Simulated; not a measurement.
# NaTaO2: a trial structure relaxed

The task: take a trial cell of NaTaO2 to zero force and stress.

Computed with an electronic-structure code (DFT PBE, scalar-relativistic, plane waves, PAW, unless a step's input says otherwise).

1 further run of the same task is left out (it didn't finish).

### Step 1. Starting point

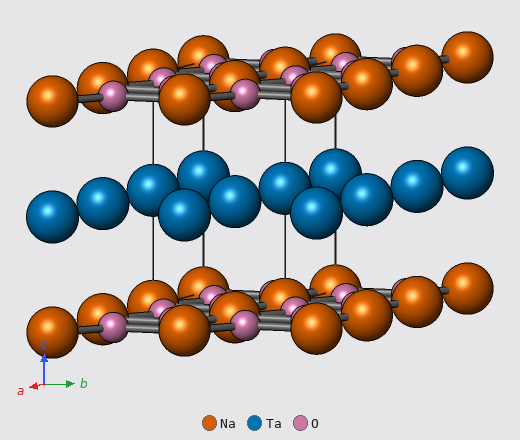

Start, viewed slightly off an axis; sodium orange, tantalum blue, oxygen pink. 3×2×1 cells are drawn. Atoms on the faces are drawn again on the opposite ones.

Coordinates:

```xyz
4
Lattice="3.3213 0.0000 0.0000 -1.6606 2.8763 0.0000 0.0000 0.0000 5.7978" Properties=species:S:1:pos:R:3 pbc="T T T"
Na    0.0000    0.0000    0.0000
Ta    0.0000    0.0000    2.8989
O     0.0000    1.9175    0.0000
O     1.6606    0.9588    0.0000
```

Recipe of the guess: random cell by space group and Wyckoff sites (P6/mmm, No. 191). The dimensions are guesses.

### Step 2. The guess as it stands, on a coarse mesh

Input file input.yaml:

```yaml
crystal:
  lattice:
    - [3.32128522, 0.0, 0.0]
    - [-1.66064261, 2.87631737, 0.0]
    - [0.0, 0.0, 5.79775527]
  atoms:
    - { symbol: Na, position: [0.0, 0.0, 0.0] }
    - { symbol: Ta, position: [0.0, 0.0, 0.5] }
    - { symbol: O, position: [0.33333333, 0.66666667, 0.0] }
    - { symbol: O, position: [0.66666667, 0.33333333, 0.0] }
basis:
  ecutwfc: 420
kpoints:
  mp_grid: { grid: [6, 6, 4] }
hamiltonian:
  xc: pbe
scf:
  occupations: { method: gaussian, width: 0.1 }
  lower_state_search: "off"
output:
  forces: true
  stress: true
  eigenvalues: true
```

Started as:

```sh
> dft run input.yaml --threads 1 --pin off --max-ram 2560MiB --backend cpu --events-out ev --progress --plain --runs-dir out
```

What it wrote, shortened:

```text
[...]
SCF converged after 9 iterations
Free energy (F): -12541.058944 eV
[...]
E sigma→0 (E₀):  -12541.047006 eV
Entropy (-TS):   -0.023877 eV (-5.969 meV/atom)
Fermi energy:    9.358425 eV
[...]
--- Forces (eV/Å), atoms counted from 1 ---
  atom   1  Na    -0.00000000    -0.00000000     0.00000000
  atom   2  Ta     0.00000000     0.00000000     0.00000000
  atom   3  O     -0.00000000    -0.00000000    -0.00000000
  atom   4  O     -0.00000000     0.00000000     0.00000000
[...]
--- Stress (GPa, compression-positive) ---
       29.331811       0.000000       0.000000
        0.000000      29.331811       0.000000
        0.000000       0.000000       7.544046
  P = ⅓ Tr σ = 22.0692 GPa (220.692 kbar)
--- Band table (eV; the first three rows and the last of 21) ---
  k-point 0: bands = ["-59.7222", "-40.8277", "-26.4717", "-25.8090", "-25.8090", "-12.8748", "-12.8318", "-12.8318", "-11.2285", "-5.2869", "3.7147", "3.7147", "4.0927", "4.3653", "8.6423", "8.9383", "9.5828", "9.5828", "9.7324", "9.7324", "11.1216"]
[...]
```

Run time: 1.8 s. Hardware: 1 thread of AMD EPYC 7R43 (Zen 3), shared host; peak memory 0.37 GiB.

The probe gives pressure 22.1 GPa, largest force 0.00 eV/Å, gap on this mesh none (metal). A guess like this is first relaxed loosely on the coarse mesh.

### Step 3. Spin check on a coarse mesh

input.yaml, as its differences from that of step 2:

```diff
@@ -7,3 +7,3 @@
     - { symbol: Na, position: [0.0, 0.0, 0.0] }
-    - { symbol: Ta, position: [0.0, 0.0, 0.5] }
+    - { symbol: Ta, position: [0.0, 0.0, 0.5], spin: 1.0 }
     - { symbol: O, position: [0.33333333, 0.66666667, 0.0] }
@@ -23 +23,4 @@
   eigenvalues: true
+  populations: true
+magnetization:
+  spin_polarized: true
```

Started as:

```sh
> dft run input.yaml --threads 1 --pin off --max-ram 2560MiB --backend cpu --events-out ev --progress --plain --runs-dir out
```

What it wrote, shortened:

```text
[...]
SCF converged after 30 iterations
an eigenvalue changed by more than its tolerance at an iteration that met the thresholds in force, so the SCF went on 1 time: the last check found none over its tolerance
Magnetization: 2.1464 μB (18.0732 up, 15.9268 down)
Absolute magnetization: 2.7577 μB (∫|ρ↑−ρ↓|, with the PAW one-centre terms)
[...]
       -0.000000      34.089605       0.000000
        0.000000       0.000000      10.473615
  P = ⅓ Tr σ = 26.2176 GPa (262.176 kbar)
--- Band table (eV; the first three rows and the last of 42) ---
[... band rows left out ...]
[...]
--- Löwdin populations: 4 sites ---
  site symbol       q [e]    m [muB]
     0     Na      8.2952     0.0392
     1     Ta     12.5685     2.3315
     2      O      6.4822    -0.1488
     3      O      6.4822    -0.1488
  spilling = 0.005057 (of n_electrons = 34.000000)
```

Wall time 7.7 s (1 thread of AMD EPYC 7R43 (Zen 3), shared host); peak memory 0.39 GiB.

By site:

```csv
atom,moment in the atom's sphere (μB),Löwdin electrons
Na1,0.00,8.30
Ta2,1.49,12.57
O3,-0.13,6.48
O4,-0.13,6.48
```

The Löwdin counts miss 0.17 of the 34 electrons, which the atomic orbitals do not span, so they are no charges.

The same cell is solved with trial moments on Ta. The largest site moment that stays is 1.49 μB and the cell's total 2.15 μB. The workflow keeps spin only above 0.25 μB on a site, so spin is kept from here on.

(Part 1 of 3 ends here.)
